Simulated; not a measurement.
# Run report: SiNH$_{6}$Cl$_{2}$F, geometry relaxation

System: SiNH$_{6}$Cl$_{2}$F.
Method: RKS PBE-D4/6-31G.

The input holds or restrains some coordinates. It belongs to a series of runs on one base structure; here: pulled along the bonds that form and break, towards end B. Figures and captions count atoms from 1; the log counts them from 0 in places.

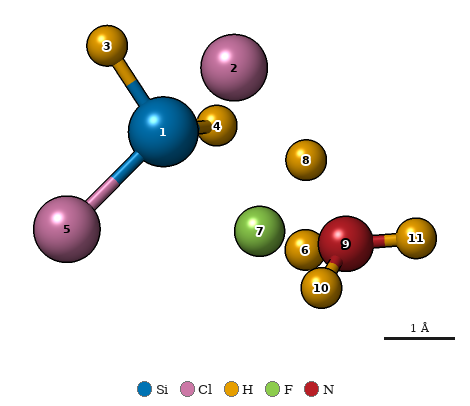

**Figure 1.** The structure as given in the input (ball-and-stick view, seen at a tilt; atoms are numbered from 1 in the order of the input). Bond lengths as drawn: Cl–Si 2.00 Å, H–N 1.01 Å and H–Si 1.45 to 1.47 Å.

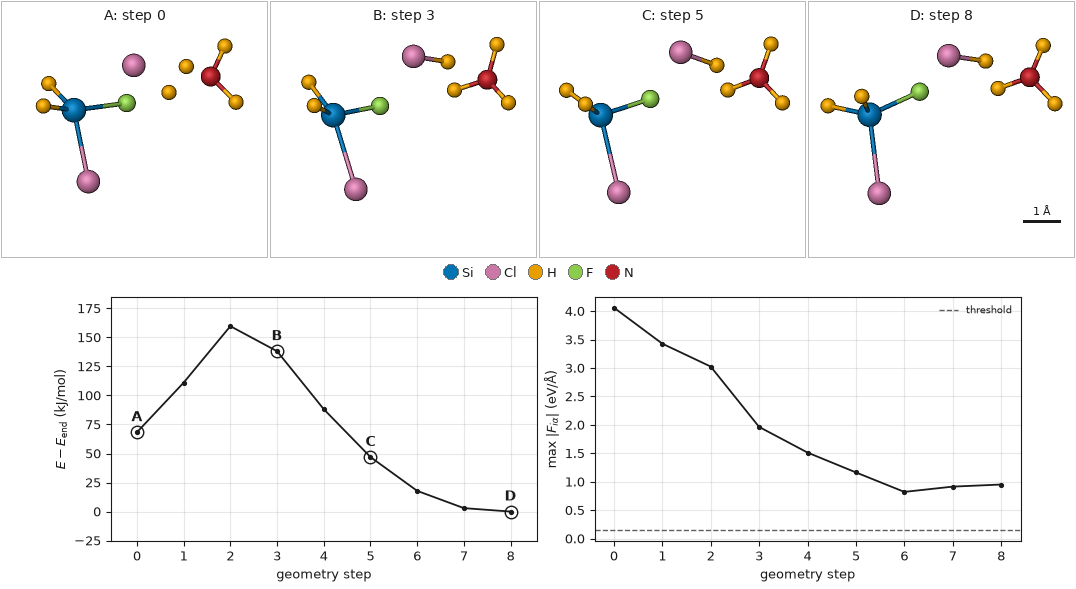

**Figure 2.** Frames of the restrained relaxation (ball-and-stick view, seen at a tilt) above the curves, on which the letters mark them (the first geometry is step 0 here and step 1 in the log).

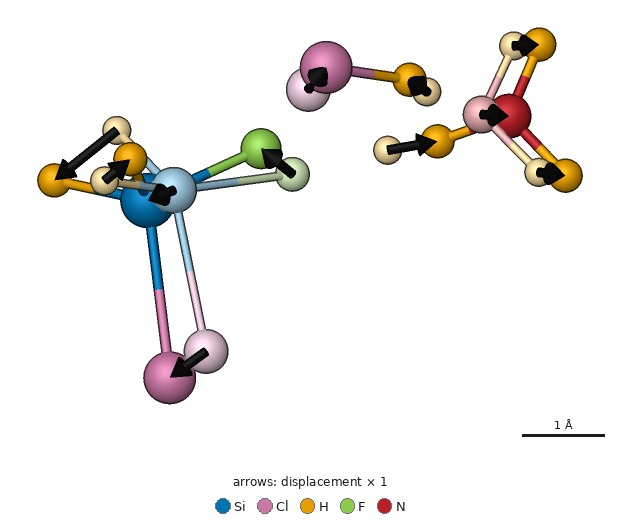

**Figure 3.** Start (faint) and end (solid) with the displacements as black arrows, at true length (ball-and-stick view, seen at a tilt). The two geometries are laid on each other by the best rigid fit. The energy falls by 68.3 kJ/mol in 8 geometry steps. Largest force component: 4.1 eV/Å at the start, 0.95 eV/Å at the end. The atom that moves furthest after the best rigid fit is H4 (0.99 Å). By element the largest moves are H 0.99 Å, F 0.60 Å, Cl 0.57 Å, Si 0.43 Å, N 0.39 Å. Among the contacts that change: Cl2–H8 1.756 → 1.341 Å, H6–N9 1.334 → 1.019 Å, Si1–F7 2.001 → 1.696 Å, Si1–Cl5 2.005 → 2.182 Å. New bonds form: Cl2–H8 (1.76 → 1.34 Å), H6–N9 (1.33 → 1.02 Å). Among the angles that change: H3–Si1–F7 164.5° → 113.8°, H4–Si1–F7 78.9° → 105.8°, Cl5–Si1–F7 87.0° → 107.0°. (Atoms are counted from 1 in the order of the input.)

The input and output of the run follow.

**Input**
```yaml
crystal:
  periodic: [false, false, false]
  atoms:
    - { symbol: Si, position_ang: [-0.4333, 1.28, -1.3268] }
    - { symbol: Cl, position_ang: [-0.1002, -1.1837, -1.4306] }
    - { symbol: H, position_ang: [-0.4988, 1.1531, -2.7888] }
    - { symbol: H, position_ang: [-1.7277, 1.7766, -0.9154] }
    - { symbol: Cl, position_ang: [1.3158, 2.231, -1.0927] }
    - { symbol: H, position_ang: [0.0009, -0.0532, 1.2482] }
    - { symbol: F, position_ang: [-0.3779, 0.9161, 0.6403] }
    - { symbol: H, position_ang: [0.2641, -1.585, 0.2395] }
    - { symbol: "N", position_ang: [0.4045, -1.2931, 1.531] }
    - { symbol: H, position_ang: [1.3683, -1.3896, 1.8043] }
    - { symbol: H, position_ang: [-0.2156, -1.8524, 2.091] }
basis:
  gaussian: { orbitals: "6-31G" }
hamiltonian:
  xc: pbe
  dispersion: d4
relax:
  f_tol: 0.15
  max_steps: 25
  restrain:
    - { distance: [0, 6], at: 1.68, k: 30.0 }
    - { distance: [5, 8], at: 1.02, k: 30.0 }
    - { distance: [7, 1], at: 1.33, k: 30.0 }
    - { distance: [0, 1], at: 3.43, k: 30.0 }
    - { distance: [5, 6], at: 2.18, k: 30.0 }
    - { distance: [7, 8], at: 2.32, k: 30.0 }
```

Run as:
```bash
dft run input.yaml --threads 1 --pin off --max-ram 2048MiB --backend cpu --events-out ev --progress --plain --runs-dir out
```

**The program's output**
```
The last accepted step is kept in [file] (removed where the run ends without a failure and the disk answers)
Engine: dft, aarch64-unknown-linux-gnu
Functional definition: PBE
  parameter kappa = 0.804
  parameter beta = 0.06672455060314922
  exchange = pbe_x(kappa = kappa, mu = beta*pi^2/3)
  correlation = pbe_c(beta = beta)
893 factors; integrals over basis functions are off by at most 2.2e-4 eV
mean field evaluation 1: about -37199.3678 eV, gradient 5.8e1 eV
mean field evaluation 2: about -37183.0802 eV, gradient 1.0e2 eV
mean field evaluation 4: about -37205.7709 eV, gradient 6.3e0 eV
mean field evaluation 8: about -37205.8803 eV, gradient 1.1e-1 eV
mean field -37205.88034917 eV, -1367.2908837804 hartree, gradient 5.7e-5 eV, S^2 0.000000; 0 other end points of the search recorded, 0 dependent functions left out
the calculation of the forces begins
reference -37205.88038572 eV, -1367.2908851238 hartree; 35, 35 occupied and 34, 34 virtual orbitals, 893 factors
relax step   1: F+E_penalty+E_count = -37206.12898850 eV  Δ(F+E_penalty+E_count) = +0.000e0 eV  max|allowed force component| = 4.061e0 eV/Å  E_restraint = 47.96160816 eV  max|allowed force component, restraints' pulls added| = 3.771e1 eV/Å  Δτ_max = 0.0000 Å  (24 SCF iters, accepted)
  distance Si 0 - F 6 = 2.0012 Å
  distance H 5 - N 8 = 1.3342 Å
  distance H 7 - Cl 1 = 1.7558 Å
  distance Si 0 - Cl 1 = 2.4883 Å
  distance H 5 - F 6 = 1.2052 Å
  distance H 7 - N 8 = 1.3315 Å
these checks for a lower state are left out or cut short: starts, cluster_reference, orbital_swaps, neighbouring_geometries, increment
893 factors; integrals over basis functions are off by at most 2.5e-4 eV
mean field evaluation 16: about -37204.1139 eV, gradient 1.6e1 eV
mean field -37205.44496620 eV, -1367.2748837514 hartree, gradient 9.8e-6 eV, S^2 0.000000; 0 other end points of the search recorded, 0 dependent functions left out
[... from here on the field's lines of each further geometry are left out, up to the last ...]
relax step   2: F+E_penalty+E_count = -37205.68599582 eV  Δ(F+E_penalty+E_count) = +4.430e-1 eV  max|allowed force component| = 3.428e0 eV/Å  E_restraint = 21.29141006 eV  max|allowed force component, restraints' pulls added| = 2.420e1 eV/Å  Δτ_max = 0.1948 Å  (32 SCF iters, accepted)
relax step   3: F+E_penalty+E_count = -37205.18182962 eV  Δ(F+E_penalty+E_count) = +5.042e-1 eV  max|allowed force component| = 3.025e0 eV/Å  E_restraint = 4.98541284 eV  max|allowed force component, restraints' pulls added| = 1.032e1 eV/Å  Δτ_max = 0.1947 Å  (31 SCF iters, accepted)
relax step   4: F+E_penalty+E_count = -37205.40542124 eV  Δ(F+E_penalty+E_count) = -2.236e-1 eV  max|allowed force component| = 1.964e0 eV/Å  E_restraint = 0.25627140 eV  max|allowed force component, restraints' pulls added| = 2.316e0 eV/Å  Δτ_max = 0.1903 Å  (29 SCF iters, accepted)
relax step   5: F+E_penalty+E_count = -37205.92301642 eV  Δ(F+E_penalty+E_count) = -5.176e-1 eV  max|allowed force component| = 1.513e0 eV/Å  E_restraint = 0.03808324 eV  max|allowed force component, restraints' pulls added| = 1.226e0 eV/Å  Δτ_max = 0.1949 Å  (28 SCF iters, accepted)
relax step   6: F+E_penalty+E_count = -37206.35014800 eV  Δ(F+E_penalty+E_count) = -4.271e-1 eV  max|allowed force component| = 1.164e0 eV/Å  E_restraint = 0.01852666 eV  max|allowed force component, restraints' pulls added| = 7.926e-1 eV/Å  Δτ_max = 0.2000 Å  (27 SCF iters, accepted)
relax step   7: F+E_penalty+E_count = -37206.65206274 eV  Δ(F+E_penalty+E_count) = -3.019e-1 eV  max|allowed force component| = 8.217e-1 eV/Å  E_restraint = 0.02469802 eV  max|allowed force component, restraints' pulls added| = 5.059e-1 eV/Å  Δτ_max = 0.1949 Å  (26 SCF iters, accepted)
relax step   8: F+E_penalty+E_count = -37206.80614616 eV  Δ(F+E_penalty+E_count) = -1.541e-1 eV  max|allowed force component| = 9.143e-1 eV/Å  E_restraint = 0.01304284 eV  max|allowed force component, restraints' pulls added| = 6.143e-1 eV/Å  Δτ_max = 0.1997 Å  (26 SCF iters, accepted)
the calculation of the forces begins
reference -37206.63464310 eV, -1367.3186035713 hartree; 35, 35 occupied and 34, 34 virtual orbitals, 893 factors
relax step   9: F+E_penalty+E_count = -37206.83675084 eV  Δ(F+E_penalty+E_count) = -3.060e-2 eV  max|allowed force component| = 9.512e-1 eV/Å  E_restraint = 0.01431137 eV  max|allowed force component, restraints' pulls added| = 9.962e-2 eV/Å  Δτ_max = 0.1160 Å  (26 SCF iters, accepted)
  distance Si 0 - F 6 = 1.6961 Å
  distance H 5 - N 8 = 1.0186 Å
  distance H 7 - Cl 1 = 1.3406 Å
  distance Si 0 - Cl 1 = 3.4400 Å
  distance H 5 - F 6 = 2.1791 Å
  distance H 7 - N 8 = 2.2981 Å
893 factors; integrals over basis functions are off by at most 3.1e-4 eV
mean field -37206.63460216 eV, -1367.3186020667 hartree, gradient 1.1e-5 eV, S^2 0.000000; 1 other end points of the search recorded, 0 dependent functions left out
the calculation of the forces begins
reference -37206.63464310 eV, -1367.3186035713 hartree; 35, 35 occupied and 34, 34 virtual orbitals, 893 factors
Total energy: -37206.83679179 eV, -1367.3260323983 hartree
Atom 0 at    -0.588968     1.682324    -1.304482 Å, force    -0.118360     0.581783    -0.377376 eV/Å
Atom 1 at    -0.041872    -1.696089    -1.651299 Å, force     0.008546    -0.247941    -0.342664 eV/Å
Atom 2 at    -0.586878     0.834941    -2.534109 Å, force     0.005088    -0.019466     0.008768 eV/Å
Atom 3 at    -1.690382     2.711839    -1.231330 Å, force     0.028190    -0.012729     0.002767 eV/Å
Atom 4 at     1.296168     2.778875    -1.250993 Å, force     0.027574    -0.024712     0.007888 eV/Å
Atom 5 at     0.175273    -0.452067     1.700858 Å, force     0.019064    -0.027402    -0.020974 eV/Å
Atom 6 at    -0.689696     0.796556     0.138478 Å, force     0.003576    -0.252388     0.415456 eV/Å
Atom 7 at     0.260745    -1.824546    -0.351618 Å, force     0.126978     0.084348     0.951183 eV/Å
Atom 8 at     0.513196    -1.393864     1.891612 Å, force    -0.158591    -0.054574    -0.708781 eV/Å
Atom 9 at     1.483502    -1.459197     2.178970 Å, force     0.052467     0.002794     0.031754 eV/Å
Atom 10 at    -0.130989    -1.978971     2.413913 Å, force     0.005470    -0.029712     0.031979 eV/Å
Dipole moment:    -0.303772     0.006185     0.483471 e Å
```

**Trajectory as extended XYZ (Å, eV, eV/Å), 9 frames, from step=1 to step=9**
```
11
Properties=species:S:1:pos:R:3:forces:R:3 step=1 energy=-37206.12899
Si   -0.4333    1.2800   -1.3268   -2.0978  -2.6191   0.3691
Cl   -0.1002   -1.1837   -1.4306   -0.1809   0.2914  -0.3965
H    -0.4988    1.1531   -2.7888    0.0220  -0.1220  -0.8322
H    -1.7277    1.7766   -0.9154   -1.0003   0.6556   0.2043
Cl    1.3158    2.2310   -1.0927    3.1475   1.9728   0.3667
H     0.0009   -0.0532    1.2482    0.7264  -1.8702   0.6302
F    -0.3779    0.9161    0.6403   -0.1431   0.1457  -0.2255
H     0.2641   -1.5850    0.2395    0.3893   0.5335   3.2093
N     0.4045   -1.2931    1.5310   -1.0874   1.4511  -4.0614
H     1.3683   -1.3896    1.8043    0.7366  -0.0325   0.2539
H    -0.2156   -1.8524    2.0910   -0.5123  -0.4064   0.4821
11
Properties=species:S:1:pos:R:3:forces:R:3 step=2 energy=-37205.68600
Si   -0.4646    1.4124   -1.2949   -1.0517  -2.5688   0.2051
Cl   -0.0685   -1.3737   -1.4014   -0.0850   0.2125  -0.2234
H    -0.4988    1.1553   -2.7868    0.1130  -0.3567   0.0715
H    -1.7535    1.7923   -0.9084   -2.2240   1.3501   0.0937
Cl    1.3500    2.2554   -1.0881    3.0695   1.9079   0.0645
H     0.0493   -0.1763    1.3200    0.8846  -2.2268   1.1436
F    -0.4185    1.0225    0.5406    0.0972  -0.5714  -0.4589
H     0.2407   -1.6059    0.0666    0.1363   0.4372   1.6432
N     0.4051   -1.2330    1.6323   -1.0623   1.8115  -3.4277
H     1.3801   -1.3907    1.8151    0.6228   0.1650   0.3454
H    -0.2212   -1.8585    2.1050   -0.5003  -0.1606   0.5432
11
Properties=species:S:1:pos:R:3:forces:R:3 step=3 energy=-37205.18183
Si   -0.4982    1.5443   -1.2693   -0.1094  -1.7914  -1.4226
Cl   -0.0428   -1.5290   -1.4113   -0.3118   0.1770  -1.4828
H    -0.4957    1.1454   -2.7756    0.1306  -0.2838   0.7543
H    -1.8001    1.8217   -0.9118   -3.0252   1.7355  -0.2023
Cl    1.3947    2.2836   -1.0926    2.6077   1.6814  -0.2091
H     0.1083   -0.3172    1.4407   -0.7924   2.5086  -0.4986
F    -0.4659    1.1448    0.4205    0.3907  -1.4388   0.9908
H     0.2234   -1.6666   -0.1145    0.3135   0.0888   2.0446
N     0.4132   -1.1746    1.7728    0.7314  -2.7228  -0.6199
H     1.3919   -1.3895    1.8240    0.3805   0.1264   0.2632
H    -0.2287   -1.8631    2.1173   -0.3156  -0.0810   0.3825
11
Properties=species:S:1:pos:R:3:forces:R:3 step=4 energy=-37205.40542
Si   -0.5459    1.6531   -1.2894    0.5424  -0.6959  -1.4569
Cl   -0.0328   -1.6794   -1.5124   -0.3145   0.1196  -1.4572
H    -0.4872    1.1211   -2.7432    0.0992  -0.2308   0.7382
H    -1.9119    1.9561   -0.9869   -1.6597   1.5103  -0.4927
Cl    1.4728    2.3768   -1.1344    0.6094   0.9070  -0.3059
H     0.1363   -0.3307    1.6020   -0.4487   1.4200  -0.3334
F    -0.5095    1.2141    0.3433    0.4286  -1.6131   1.4881
H     0.2205   -1.7469   -0.2348    0.3269   0.0847   1.9642
N     0.4498   -1.2037    1.9343    0.3171  -1.3819  -0.6090
H     1.4256   -1.4391    1.8619    0.1761  -0.0165   0.2120
H    -0.2177   -1.9216    2.1596   -0.0768  -0.1034   0.2525
11
Properties=species:S:1:pos:R:3:forces:R:3 step=5 energy=-37205.92302
Si   -0.5581    1.6626   -1.3033   -0.0067  -0.0524  -0.5682
Cl   -0.0394   -1.7197   -1.5604   -0.2066   0.0436  -0.9381
H    -0.4722    1.0742   -2.7052    0.0485  -0.3530   0.4778
H    -1.9563    2.1255   -1.0723   -0.2685   1.0490  -0.4886
Cl    1.4706    2.4741   -1.1810   -0.0272   0.6034  -0.2173
H     0.1564   -0.3320    1.7010   -0.0493   0.2080   0.0176
F    -0.5331    1.1551    0.3178    0.2702  -1.3064   0.7898
H     0.2165   -1.7513   -0.2658    0.2402   0.1178   1.5133
N     0.4705   -1.2567    1.9585   -0.1238  -0.1476  -1.0149
H     1.4535   -1.4725    1.9058    0.0524  -0.0856   0.2192
H    -0.2081   -1.9595    2.2050    0.0707  -0.0766   0.2095
11
Properties=species:S:1:pos:R:3:forces:R:3 step=6 energy=-37206.35015
Si   -0.5631    1.6728   -1.3250   -0.1590   0.1393  -0.3180
Cl   -0.1386   -1.7308   -1.5662   -0.1260  -0.0263  -0.5539
H    -0.4934    1.0628   -2.7093    0.0424  -0.3337   0.3899
H    -1.9084    2.3113   -1.1288    0.0790   0.7926  -0.3304
Cl    1.4328    2.5640   -1.1905   -0.1570   0.4108  -0.1174
H     0.1630   -0.3643    1.7432    0.0057  -0.0396   0.0133
F    -0.5836    0.9929    0.2331    0.1927  -0.9728   0.4138
H     0.3340   -1.7385   -0.3180    0.0879   0.0992   1.1641
N     0.4754   -1.3101    1.9365   -0.0428  -0.1622  -0.9372
H     1.4700   -1.4869    2.0048   -0.1359  -0.0088   0.2288
H    -0.1880   -1.9735    2.3203    0.2131   0.1014   0.0470
11
Properties=species:S:1:pos:R:3:forces:R:3 step=7 energy=-37206.65206
Si   -0.5759    1.6667   -1.3275   -0.3246   0.4961  -0.1179
Cl   -0.1613   -1.7356   -1.6040    0.0358  -0.1244  -0.1869
H    -0.4989    0.9974   -2.6754   -0.0297  -0.2382   0.2907
H    -1.8558    2.4933   -1.1744    0.4893   0.2011  -0.1952
Cl    1.3816    2.6491   -1.1980   -0.2082   0.2145  -0.0501
H     0.1849   -0.3731    1.7974    0.0210  -0.2033  -0.0367
F    -0.6170    0.8599    0.1733    0.0476  -0.5137   0.1264
H     0.3286   -1.7556   -0.3455   -0.0359   0.1214   0.8217
N     0.4920   -1.3388    1.9099    0.1974  -0.1431  -0.7193
H     1.4865   -1.4817    2.0958   -0.4041   0.0324   0.0886
H    -0.1645   -1.9819    2.3484    0.2114   0.1572  -0.0214
11
Properties=species:S:1:pos:R:3:forces:R:3 step=8 energy=-37206.80615
Si   -0.5872    1.6882   -1.3172   -0.0370   0.5135  -0.4709
Cl   -0.1542   -1.7079   -1.6249   -0.0347  -0.2374  -0.3251
H    -0.5300    0.8764   -2.5801   -0.0305  -0.0115   0.1724
H    -1.7546    2.6492   -1.2408    0.1576   0.0333  -0.0176
Cl    1.3106    2.7729   -1.2343   -0.0929   0.0532  -0.0122
H     0.2019   -0.4488    1.6987    0.0826  -0.1180   0.0523
F    -0.6471    0.8221    0.1396   -0.0308  -0.3406   0.3965
H     0.2466   -1.7964   -0.3483    0.1989   0.0792   0.9143
N     0.5476   -1.3896    1.8946    0.3551  -0.1267  -0.4507
H     1.4969   -1.4487    2.2925   -0.6143   0.0830  -0.2923
H    -0.1304   -2.0175    2.3201    0.0461   0.0720   0.0332
11
Properties=species:S:1:pos:R:3:forces:R:3 step=9 energy=-37206.83675
Si   -0.5890    1.6823   -1.3045   -0.1184   0.5818  -0.3774
Cl   -0.0419   -1.6961   -1.6513    0.0085  -0.2479  -0.3427
H    -0.5869    0.8349   -2.5341    0.0051  -0.0195   0.0088
H    -1.6904    2.7118   -1.2313    0.0282  -0.0127   0.0028
Cl    1.2962    2.7789   -1.2510    0.0276  -0.0247   0.0079
H     0.1753   -0.4521    1.7009    0.0191  -0.0274  -0.0210
F    -0.6897    0.7966    0.1385    0.0036  -0.2524   0.4155
H     0.2607   -1.8245   -0.3516    0.1270   0.0843   0.9512
N     0.5132   -1.3939    1.8916   -0.1586  -0.0546  -0.7088
H     1.4835   -1.4592    2.1790    0.0525   0.0028   0.0318
H    -0.1310   -1.9790    2.4139    0.0055  -0.0297   0.0320
```

**Key numbers**

```json
{"quantity": "outcome", "value": "converged under the restraints of the input"}
{"quantity": "total energy", "value": "−37206.8368 eV"}
{"quantity": "mean-field energy", "value": "−37206.6346 eV"}
{"quantity": "largest force (length of the vector) at the end, held atoms and coordinates included", "value": "0.963 eV/Å"}
{"quantity": "hardware", "value": "1 thread of Arm Neoverse V1, 24 GiB of memory available, shared host"}
{"quantity": "wall time", "value": "46 s"}
{"quantity": "peak memory", "value": "0.17 GiB"}
```
